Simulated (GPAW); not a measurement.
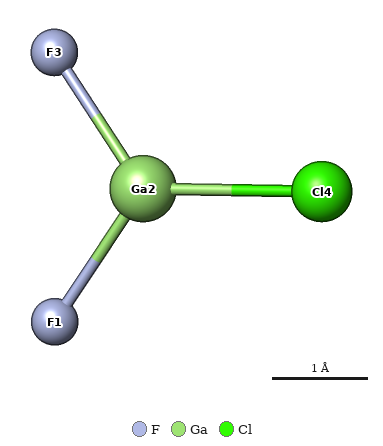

The structure as given in the input (ball-and-stick view, seen at a tilt; atoms are numbered from 1 in the order of the input). Sticks mark near contacts. Bond lengths as drawn: Cl–Ga 2.07 Å and F–Ga 1.75 Å.

**Calculation of the molecule and its ions of GaClF₂**

The run: calculation of the molecule and its ions of GaClF₂. Method and program: RPBE/real-space grid, scalar-relativistic datasets (GPAW 26.7.0).

The geometry comes from this level: GFN2-xTB.

**The input (ipea.py)**
```python
from ase.io.zmatrix import parse_zmatrix
from gpaw import GPAW

# Geometry
atoms = parse_zmatrix("""
F
Ga 1 1.74781
F 2 1.750012 1 108.42762
Cl 2 2.068252 1 125.80162 3 179.692
""")
atoms.center(vacuum=4.5)

energies = {}
for name, charge, unpaired in [('neutral', 0, 0), ('oxidised', 1, 1)]:
    atoms.set_initial_magnetic_moments([unpaired / len(atoms)] * len(atoms))
    calculator = GPAW(mode='fd',
                      h=0.25,
                      xc='RPBE',
                      charge=charge,
                      occupations={'name': 'fermi-dirac', 'width': 0.0, 'fixmagmom': unpaired > 0},
                      maxiter=100,
                      symmetry='off',
                      txt='-')
    atoms.calc = calculator
    energies[name] = atoms.get_potential_energy()
    print(f'{name:10} {energies[name]:12.5f} eV')

ip = energies['oxidised'] - energies['neutral']
print(f'Vertical IP = {ip:.3f} eV')
```

Hardware: 1 thread of Arm Neoverse V1, 24 GiB of memory available, shared host.

Command:
```bash
OMP_NUM_THREADS=1 python ipea.py
```

**Log**
```
__  _  _
 | _ |_)|_||  |
 |__||  | ||/\| - 26.7.0

units:  Angstrom and eV
cores:  1
OpenMP: False

Versions:
  Python: 3.12.14
  ASE:    3.29.0
  Numpy:  2.5.5
  Scipy:  1.18.1
  Libxc:  7.0.0

        _gpaw.cpython-312-aarch64-linux-gnu.so

Input parameters:
  mode=FD(),
  charge=0.0,
  h=0.25,
  maxiter=100,
  occupations=Occupations(name='fermi-dirac', width=0.0, fixmagmom=False),
  symmetry=Symmetry(point_group=False, time_reversal=False),
  xc=XC(name='RPBE')

Diagonalizing LCAO Hamiltonian
Converting LCAO to fd mode
         .----------------------------.
        /|                            |
       / |                            |
      /  |                            |
     /   |                            |
    /    |                            |
   /     |                            |
  /      |                            |
 *       |             F              |
 |       |      F   Ga                |
 |       |                            |
 |       .------------Cl--------------.
 |      /                            /
 |     /                            /
 |    /                            /
 |   /                            /
 |  /                            /
 | /                            /
 |/                            /
 *----------------------------*

Atoms  # Å, Bohr magnetons
|   | symbol |        x |        y |        z |    initial magnetic moments |
|---|--------|----------|----------|----------|-----------------------------|
| 0 |      F | 4.500000 | 6.177426 | 4.500000 | ( 0.0000,  0.0000,  0.0000) |
| 1 |     Ga | 6.247810 | 6.177426 | 4.500000 | ( 0.0000,  0.0000,  0.0000) |
| 2 |      F | 6.801000 | 7.837704 | 4.500000 | ( 0.0000,  0.0000,  0.0000) |
| 3 |     Cl | 7.457697 | 4.500000 | 4.509017 | ( 0.0000,  0.0000,  0.0000) |

Unit cell  # Å
| periodic |         x |         y |        z |   lengths |    angles |
|----------|-----------|-----------|----------|-----------|-----------|
|       no | 11.957697 |  0.000000 | 0.000000 | 11.957697 | 90.000000 |
|       no |  0.000000 | 12.337704 | 0.000000 | 12.337704 | 90.000000 |
|       no |  0.000000 |  0.000000 | 9.009017 |  9.009017 | 90.000000 |

Number of symmetries: 1
Symmetry operations  # r_c * U_cc + t_c -> r_c
|   | kind |            matrix            |
|---|------|------------------------------|
| 0 |  E   |  1, 0, 0,  0, 1, 0,  0, 0, 1 |

BZ-sampling:
  Number of BZ points: 1
  Number of IBZ points: 1

  Monkhorst-Pack size: [1, 1, 1]
  Monkhorst-Pack shift: [0, 0, 0]

K-points  # in reciprocal-cell coordinates
|   |                                coordinates |     weight |
|---|--------------------------------------------|------------|
| 0 | (  0.00000000,   0.00000000,   0.00000000) | 1.00000000 |

Uniform wave function grid shape: (np.int64(47), np.int64(47), np.int64(35))
Spin-components: 1 (collinear spins)
Bands:           16
Projectors:      20
Spin-degeneracy: 2
Datatype:        float64

  Storage: CPU
  Wave functions: 9_896_320 bytes (9_896_320 per core)

Parallelization:
  kpt:    1
  domain: 1
  band:   1

Density:
  Valence electrons: 24.0
  Components: 1
  Grid points: [48 48 36]
  Charge: 0.0  # |e|

Potential:
  Grid points: [48 48 36]

species:
  F:
    name:    Fluorine
    Z:       9.0
    valence: 7
    core:    2
    charge:  0.0  # [|e|]
    file:    F.RPBE.gz
    compensation charges:
      type: gauss
      rc: 0.20  # [Å]
      lmax: 2
    cutoffs:
      filter: 1.14  # [Å]
      core: 0.74  # [Å]
    projectors
    | kind |    occ | energy [eV] | rcut [Å] |
    |------|--------|-------------|----------|
    |   2s |  2.000 |     -29.979 |    0.635 |
    |   2p |  5.000 |     -11.057 |    0.635 |
    |    s |        |      -2.768 |    0.635 |
    |    p |        |      16.154 |    0.635 |
    |    d |        |       0.000 |    0.635 |

    Using partial waves for F as LCAO basis

  Ga:
    name:    Gallium
    Z:       31.0
    valence: 3
    core:    28
    charge:  0.0  # [|e|]
    file:    Ga.RPBE.gz
    compensation charges:
      type: gauss
      rc: 0.37  # [Å]
      lmax: 2
    cutoffs:
      filter: 2.06  # [Å]
      core: 4.17  # [Å]
    projectors
    | kind |    occ | energy [eV] | rcut [Å] |
    |------|--------|-------------|----------|
    |   4s |  2.000 |      -8.878 |    1.164 |
    |   4p |  1.000 |      -2.543 |    1.164 |
    |    s |        |      18.334 |    1.164 |
    |    p |        |      24.668 |    1.164 |
    |    d |        |       0.000 |    1.164 |

    Using partial waves for Ga as LCAO basis

  Cl:
    name:    Chlorine
    Z:       17.0
    valence: 7
    core:    10
    charge:  0.0  # [|e|]
    file:    Cl.RPBE.gz
    compensation charges:
      type: gauss
      rc: 0.25  # [Å]
      lmax: 2
    cutoffs:
      filter: 1.40  # [Å]
      core: 1.49  # [Å]
    projectors
    | kind |    occ | energy [eV] | rcut [Å] |
    |------|--------|-------------|----------|
    |   3s |  2.000 |     -20.687 |    0.794 |
    |   3p |  5.000 |      -8.572 |    0.794 |
    |    s |        |       6.524 |    0.794 |
    |    p |        |      18.639 |    0.794 |
    |    d |        |       0.000 |    0.794 |

    Using partial waves for Cl as LCAO basis

Reference energy: -70882.323416  # eV

eigensolver:
  PPCG
  Converge bands: occupied
  niter=2

density mixing:
  MSR1-Mixer
  Pratt-step length: 0.05
  Maximum mixing coefficient: 0.75
  Old densities: 10
  SVD Regularization: 0.005
  Good broyden scale: 1.0
  Trust region scale: 1.0
  Backstep threshold: 4.0
  History deletion threshold: 6.0
  Fourier metric: weight=20.0, sigma=0.015

occupation numbers:
  # Zero width

FastPoissonSolver using
    Stencil: 6*3+1=19 point O(h^6) finite-difference Laplacian
    FFT axes: []
    FST axes: [np.int64(2), np.int64(0), np.int64(1)]

xc functional:
  name: RPBE with 2 nearest neighbor stencil
interpolation: tri-quintic # 5. degree polynomial

Initialization done in: 1.028 s

convergence criteria:
- Maximum [total energy] change in last 3 cyles: 0.0005 eV / valence electron
- Maximum integral of absolute [dens]ity change: 0.0001 electrons / valence electron
- Maximum integral of absolute [eigenst]ate change: 4e-08 eV^2 / valence electron
maximum number of iterations: 100

SCF iterations
|iter     |     time |      energy | eigst |  dens |
|---------|----------|-------------|-------|-------|
|iter:   1| 00:00:01 |  -19.681727 | +0.54 |       |
|iter:   2| 00:00:02 |  -19.027649 | -0.48 | -0.89 |
|iter:   3| 00:00:02 |  -16.979841 | +0.23 | -0.94 |
|iter:   4| 00:00:02 |  -16.974887 | -0.93 | -1.39 |
|iter:   5| 00:00:03 |  -16.975295c| -1.72 | -1.68 |
|iter:   6| 00:00:03 |  -16.974904c| -2.35 | -2.13 |
|iter:   7| 00:00:04 |  -16.975007c| -3.34 | -2.84 |
|iter:   8| 00:00:04 |  -16.975019c| -4.16 | -3.24 |
|iter:   9| 00:00:05 |  -16.975023c| -4.93 | -3.61 |
|iter:  10| 00:00:05 |  -16.975024c| -5.59 | -4.12c|
|iter:  11| 00:00:06 |  -16.975024c| -6.33 | -4.68c|
|iter:  12| 00:00:06 |  -16.975024c| -7.04 | -5.08c|
|iter:  13| 00:00:07 |  -16.975024c| -7.70c| -5.65c|

Converged in 13 steps
SCF loop duration: 6.138 s (0.472 s/step)
Energy contributions relative to reference atoms: (reference = -70882.323416)

Energy contributions:
  Kinetic:          42.489558
  Coulomb:         -44.034177
  Zero:              2.889705
  External:          0.000000
  Xc:              -18.320110
  Entropy:           0.000000
  Spinorbit:         0.000000
  ----------------------------
  Free energy:     -16.975024
  Extrapolated:    -16.975024

dipole moment: (0.230278, -0.296008, -0.002558)  # |e|*Ang

Fermi level: -5.972
Eigenvalues  # (at kpt = [0.000, 0.000, 0.000])
| band index |      eig [eV] | occ [0-2] |
|------------|---------------|-----------|
|          0 |       -28.638 |     2.000 |
|        ... |               |           |
|          4 |       -10.700 |     2.000 |
|          5 |       -10.480 |     2.000 |
|          6 |       -10.133 |     2.000 |
|          7 |        -9.522 |     2.000 |
|          8 |        -9.398 |     2.000 |
|          9 |        -9.222 |     2.000 |
|         10 |        -8.948 |     2.000 |
|         11 |        -8.749 |     2.000 |
|         12 |        -3.195 |     0.000 |
|         13 |        -1.888 |     0.000 |
|         14 |         0.175 |     0.000 |
|         15 |         0.369 |     0.000 |

Gap: 5.554 eV
Transition (v -> c):
  (s=0, k=0, n=11, [0.00, 0.00, 0.00]) -> (s=0, k=0, n=12, [0.00, 0.00, 0.00])
No difference between direct/indirect transitions
vacuum-level: 0.000  # V
neutral       -16.97502 eV
  __  _  _
 | _ |_)|_||  |
 |__||  | ||/\| - 26.7.0

units:  Angstrom and eV
cores:  1
OpenMP: False

Versions:
  Python: 3.12.14
  ASE:    3.29.0
  Numpy:  2.5.5
  Scipy:  1.18.1
  Libxc:  7.0.0

        _gpaw.cpython-312-aarch64-linux-gnu.so

Input parameters:
  mode=FD(),
  charge=1,
  h=0.25,
  maxiter=100,
  occupations=Occupations(name='fermi-dirac', width=0.0, fixmagmom=True),
  symmetry=Symmetry(point_group=False, time_reversal=False),
  xc=XC(name='RPBE')

timing:  # [seconds]
  Total: 7.194  # ━━━━━━━━━━━━━━━━━━━━━━━━━━━━━━━━━━━━━━━━━━━━━━━━━━━━━━━━━━━
  Init:  1.028  # ━━━━━━━━╸
  SCF:   6.138  # ━━━━━━━━━━━━━━━━━━━━━━━━━━━━━━━━━━━━━━━━━━━━━━━━━━╸

Max RSS: 289.898  # MiB

Diagonalizing LCAO Hamiltonian
Converting LCAO to fd mode
         .----------------------------.
        /|                            |
       / |                            |
      /  |                            |
     /   |                            |
    /    |                            |
   /     |                            |
  /      |                            |
 *       |             F              |
 |       |      F   Ga                |
 |       |                            |
 |       .------------Cl--------------.
 |      /                            /
 |     /                            /
 |    /                            /
 |   /                            /
 |  /                            /
 | /                            /
 |/                            /
 *----------------------------*

Atoms  # Å, Bohr magnetons
|   | symbol |        x |        y |        z |    initial magnetic moments |
|---|--------|----------|----------|----------|-----------------------------|
| 0 |      F | 4.500000 | 6.177426 | 4.500000 | ( 0.0000,  0.0000,  0.2500) |
| 1 |     Ga | 6.247810 | 6.177426 | 4.500000 | ( 0.0000,  0.0000,  0.2500) |
| 2 |      F | 6.801000 | 7.837704 | 4.500000 | ( 0.0000,  0.0000,  0.2500) |
| 3 |     Cl | 7.457697 | 4.500000 | 4.509017 | ( 0.0000,  0.0000,  0.2500) |

Unit cell  # Å
| periodic |         x |         y |        z |   lengths |    angles |
|----------|-----------|-----------|----------|-----------|-----------|
|       no | 11.957697 |  0.000000 | 0.000000 | 11.957697 | 90.000000 |
|       no |  0.000000 | 12.337704 | 0.000000 | 12.337704 | 90.000000 |
|       no |  0.000000 |  0.000000 | 9.009017 |  9.009017 | 90.000000 |

Number of symmetries: 1
Symmetry operations  # r_c * U_cc + t_c -> r_c
|   | kind |            matrix            |
|---|------|------------------------------|
| 0 |  E   |  1, 0, 0,  0, 1, 0,  0, 0, 1 |

BZ-sampling:
  Number of BZ points: 1
  Number of IBZ points: 1

  Monkhorst-Pack size: [1, 1, 1]
  Monkhorst-Pack shift: [0, 0, 0]

K-points  # in reciprocal-cell coordinates
|   |                                coordinates |     weight |
|---|--------------------------------------------|------------|
| 0 | (  0.00000000,   0.00000000,   0.00000000) | 1.00000000 |

Uniform wave function grid shape: (np.int64(47), np.int64(47), np.int64(35))
Spin-components: 2 (collinear spins)
Bands:           16
Projectors:      20
Spin-degeneracy: 1
Datatype:        float64

  Storage: CPU
  Wave functions: 19_792_640 bytes (19_792_640 per core)

Parallelization:
  kpt:    1
  domain: 1
  band:   1

Density:
  Valence electrons: 24.0
  Components: 2
  Grid points: [48 48 36]
  Charge: 1.0  # |e|

Potential:
  Grid points: [48 48 36]

species:
  F:
    name:    Fluorine
    Z:       9.0
    valence: 7
    core:    2
    charge:  0.0  # [|e|]
    file:    F.RPBE.gz
    compensation charges:
      type: gauss
      rc: 0.20  # [Å]
      lmax: 2
    cutoffs:
      filter: 1.14  # [Å]
      core: 0.74  # [Å]
    projectors
    | kind |    occ | energy [eV] | rcut [Å] |
    |------|--------|-------------|----------|
    |   2s |  2.000 |     -29.979 |    0.635 |
    |   2p |  5.000 |     -11.057 |    0.635 |
    |    s |        |      -2.768 |    0.635 |
    |    p |        |      16.154 |    0.635 |
    |    d |        |       0.000 |    0.635 |

    Using partial waves for F as LCAO basis

  Ga:
    name:    Gallium
    Z:       31.0
    valence: 3
    core:    28
    charge:  0.0  # [|e|]
    file:    Ga.RPBE.gz
    compensation charges:
      type: gauss
      rc: 0.37  # [Å]
      lmax: 2
    cutoffs:
      filter: 2.06  # [Å]
      core: 4.17  # [Å]
    projectors
    | kind |    occ | energy [eV] | rcut [Å] |
    |------|--------|-------------|----------|
    |   4s |  2.000 |      -8.878 |    1.164 |
    |   4p |  1.000 |      -2.543 |    1.164 |
    |    s |        |      18.334 |    1.164 |
    |    p |        |      24.668 |    1.164 |
    |    d |        |       0.000 |    1.164 |

    Using partial waves for Ga as LCAO basis

  Cl:
    name:    Chlorine
    Z:       17.0
    valence: 7
    core:    10
    charge:  0.0  # [|e|]
    file:    Cl.RPBE.gz
    compensation charges:
      type: gauss
      rc: 0.25  # [Å]
      lmax: 2
    cutoffs:
      filter: 1.40  # [Å]
      core: 1.49  # [Å]
    projectors
    | kind |    occ | energy [eV] | rcut [Å] |
    |------|--------|-------------|----------|
    |   3s |  2.000 |     -20.687 |    0.794 |
    |   3p |  5.000 |      -8.572 |    0.794 |
    |    s |        |       6.524 |    0.794 |
    |    p |        |      18.639 |    0.794 |
    |    d |        |       0.000 |    0.794 |

    Using partial waves for Cl as LCAO basis

Reference energy: -70882.323416  # eV

eigensolver:
  PPCG
  Converge bands: occupied
  niter=2

density mixing:
  MSR1-Mixer
  Pratt-step length: 0.05
  Maximum mixing coefficient: 0.75
  Old densities: 10
  SVD Regularization: 0.005
  Good broyden scale: 1.0
  Trust region scale: 1.0
  Backstep threshold: 4.0
  History deletion threshold: 6.0
  Fourier metric: weight=20.0, sigma=0.015

occupation numbers:
  Fixed magnetic moment: 1.000
  # Zero width

FastPoissonSolver using
    Stencil: 6*3+1=19 point O(h^6) finite-difference Laplacian
    FFT axes: []
    FST axes: [np.int64(2), np.int64(0), np.int64(1)]

xc functional:
  name: RPBE with 2 nearest neighbor stencil
interpolation: tri-quintic # 5. degree polynomial

Initialization done in: 1.582 s

convergence criteria:
- Maximum [total energy] change in last 3 cyles: 0.0005 eV / valence electron
- Maximum integral of absolute [dens]ity change: 0.0001 electrons / valence electron
- Maximum integral of absolute [eigenst]ate change: 4e-08 eV^2 / valence electron
maximum number of iterations: 100

SCF iterations
|iter     |     time |      energy | eigst |  dens |  magmom |
|---------|----------|-------------|-------|-------|---------|
|iter:   1| 00:00:09 |  -13.648072 | +0.76 |       |  +0.9871|
|iter:   2| 00:00:10 |  -11.369851 | -0.34 | -0.59 |  +0.9877|
|iter:   3| 00:00:12 |   -7.323862 | +0.60 | -0.63 |  +0.9941|
|iter:   4| 00:00:13 |   -5.366185 | -0.32 | -0.77 |  +0.9957|
|iter:   5| 00:00:14 |   -4.818264 | -0.96 | -0.98 |  +0.9968|
|iter:   6| 00:00:16 |   -4.807760 | -1.48 | -0.97 |  +0.9976|
|iter:   7| 00:00:17 |   -4.980313 | -1.63 | -1.04 |  +0.9988|
|iter:   8| 00:00:18 |   -4.743987 | -1.84 | -1.10 |  +0.9997|
|iter:   9| 00:00:19 |   -4.740636 | -2.30 | -1.62 |  +0.9999|
|iter:  10| 00:00:21 |   -4.753495 | -3.02 | -1.59 |  +1.0000|
|iter:  11| 00:00:22 |   -4.744408 | -2.98 | -1.41 |  +1.0001|
|iter:  12| 00:00:23 |   -4.744208c| -3.27 | -1.52 |  +1.0000|
|iter:  13| 00:00:24 |   -4.761238 | -3.12 | -1.58 |  +1.0001|
|iter:  14| 00:00:25 |   -4.801629 | -2.41 | -1.25 |  +0.9999|
|iter:  15| 00:00:26 |   -4.742462 | -2.74 | -1.25 |  +1.0000|
|iter:  16| 00:00:27 |   -4.738794 | -3.41 | -1.63 |  +1.0000|
|iter:  17| 00:00:29 |   -4.738777c| -4.13 | -2.06 |  +1.0000|
|iter:  18| 00:00:30 |   -4.738656c| -4.70 | -2.16 |  +1.0000|
|iter:  19| 00:00:32 |   -4.738511c| -4.73 | -2.29 |  +1.0000|
|iter:  20| 00:00:33 |   -4.738501c| -5.40 | -2.58 |  +1.0000|
|iter:  21| 00:00:34 |   -4.738554c| -4.83 | -2.65 |  +1.0000|
|iter:  22| 00:00:35 |   -4.738461c| -5.20 | -2.54 |  +1.0000|
|iter:  23| 00:00:36 |   -4.738461c| -6.06 | -3.08 |  +1.0000|
|iter:  24| 00:00:38 |   -4.738463c| -6.46 | -3.43 |  +1.0000|
|iter:  25| 00:00:39 |   -4.738461c| -6.54 | -3.42 |  +1.0000|
|iter:  26| 00:00:40 |   -4.738461c| -6.88 | -3.64 |  +1.0000|
|iter:  27| 00:00:41 |   -4.738461c| -7.44c| -4.41c|  +1.0000|

Converged in 27 steps
SCF loop duration: 33.013 s (1.223 s/step)
Energy contributions relative to reference atoms: (reference = -70882.323416)

Energy contributions:
  Kinetic:          30.990242
  Coulomb:         -30.229995
  Zero:              2.805231
  External:          0.000000
  Xc:               -8.303939
  Entropy:           0.000000
  Spinorbit:         0.000000
  ----------------------------
  Free energy:      -4.738461
  Extrapolated:     -4.738461

dipole moment: (6.871859, 5.386702, 4.501590)  # |e|*Ang

Total magnetic moment: (0.000000, 0.000000, 1.000000)

Local magnetic moments
|        x |        y |         z |
|----------|----------|-----------|
| 0.000000 | 0.000000 |  0.160326 |  # F    0
| 0.000000 | 0.000000 | -0.020049 |  # Ga   1
| 0.000000 | 0.000000 |  0.173709 |  # F    2
| 0.000000 | 0.000000 |  0.250071 |  # Cl   3

Fermi levels: -12.659, -15.688
Eigenvalues  # (at kpt = [0.000, 0.000, 0.000])
| band index |      eig [eV] | occ [0-1] |      eig [eV] | occ [0-1] |
|------------|---------------|-----------|---------------|-----------|
|          0 |       -35.749 |     1.000 |       -35.347 |     1.000 |
|        ... |               |           |               |           |
|          4 |       -17.745 |     1.000 |       -17.512 |     1.000 |
|          5 |       -17.527 |     1.000 |       -17.074 |     1.000 |
|          6 |       -16.891 |     1.000 |       -16.722 |     1.000 |
|          7 |       -16.719 |     1.000 |       -16.096 |     1.000 |
|          8 |       -16.641 |     1.000 |       -15.935 |     1.000 |
|          9 |       -16.341 |     1.000 |       -15.866 |     1.000 |
|         10 |       -16.291 |     1.000 |       -15.770 |     1.000 |
|         11 |       -16.053 |     1.000 |       -15.605 |     0.000 |
|         12 |        -9.712 |     0.000 |        -9.600 |     0.000 |
|         13 |        -7.979 |     0.000 |        -7.976 |     0.000 |
|         14 |        -5.727 |     0.000 |        -5.528 |     0.000 |
|         15 |        -4.527 |     0.000 |        -4.428 |     0.000 |

Gap: 5.893 eV
Transition (v -> c):
  (s=1, k=0, n=11, [0.00, 0.00, 0.00]) -> (s=0, k=0, n=12, [0.00, 0.00, 0.00])
No difference between direct/indirect transitions
vacuum-level: 0.000  # V
oxidised       -4.73846 eV
Vertical IP = 12.237 eV
```

**Key numbers**

```json
{"quantity": "outcome", "value": "converged"}
{"quantity": "ionisation energy", "value": "12.24 eV"}
{"quantity": "wall time", "value": "42 s"}
{"quantity": "peak memory", "value": "0.37 GiB"}
```

**Notes**

On so coarse a grid the energy depends on the position of the molecule, which gives spurious forces.
